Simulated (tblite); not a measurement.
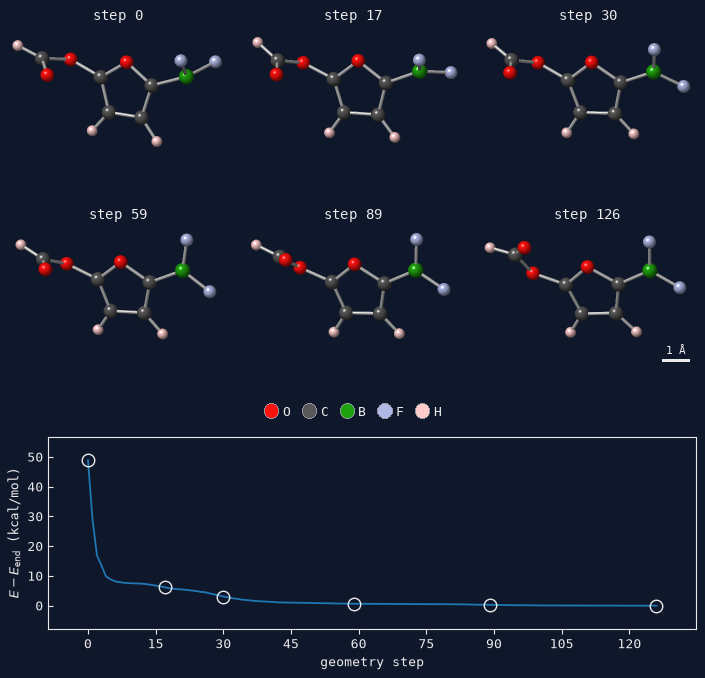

Frames of a relaxation of C₅H₃BF₂O₃, marked on the history of the run. The picture is a ball-and-stick view, seen at a tilt.

Level of theory: GFN2-xTB geometry optimisation, gas phase in tblite 0.8.0. 

### What happens along the run?

The largest move after the best rigid fit is that of an F atom, 1.33 Å. By element the largest moves are F 1.33 Å, O 1.08 Å, H 0.70 Å, C 0.39 Å, B 0.32 Å. Some distances before and after: B–F 1.458 → 1.314 Å, C–O 1.286 → 1.187 Å, C–O 1.404 → 1.348 Å, C–O 1.393 → 1.357 Å. Bond angles that change, for instance: O–C–H 124.0° → 106.8°, O–C–O 113.5° → 127.3°, C–B–F 113.8° → 124.4°. Among other motions, torsion angles change about C–O by about 60°. After 126 geometry steps the energy has fallen by 48.9 kcal/mol. The run took 1.4 s on 1 thread of Arm Neoverse N1, with other jobs on the host. From step 0 to 17: an F atom moves most (0.46 Å), energy −42.8 kcal/mol. From step 17 to 30: an F atom moves most (0.58 Å), energy −3.12 kcal/mol. From step 30 to 59: an F atom moves most (0.55 Å), energy −2.42 kcal/mol. From step 59 to 89: an O atom moves most (0.41 Å), energy −0.38 kcal/mol. From step 89 to 126: an O atom moves most (0.49 Å), energy −0.28 kcal/mol.

```tsv
step	E − E(0), kcal/mol
0	0.00
1	-19.82
2	-32.08
3	-35.50
4	-39.10
5	-40.12
6	-40.74
7	-41.04
8	-41.26
9	-41.37
10	-41.43
16	-42.47
22	-43.67
28	-45.17
34	-46.89
41	-47.70
47	-47.96
53	-48.14
59	-48.29
65	-48.34
71	-48.41
77	-48.45
83	-48.51
89	-48.67
95	-48.79
102	-48.88
108	-48.90
114	-48.92
120	-48.94
126	-48.95
```
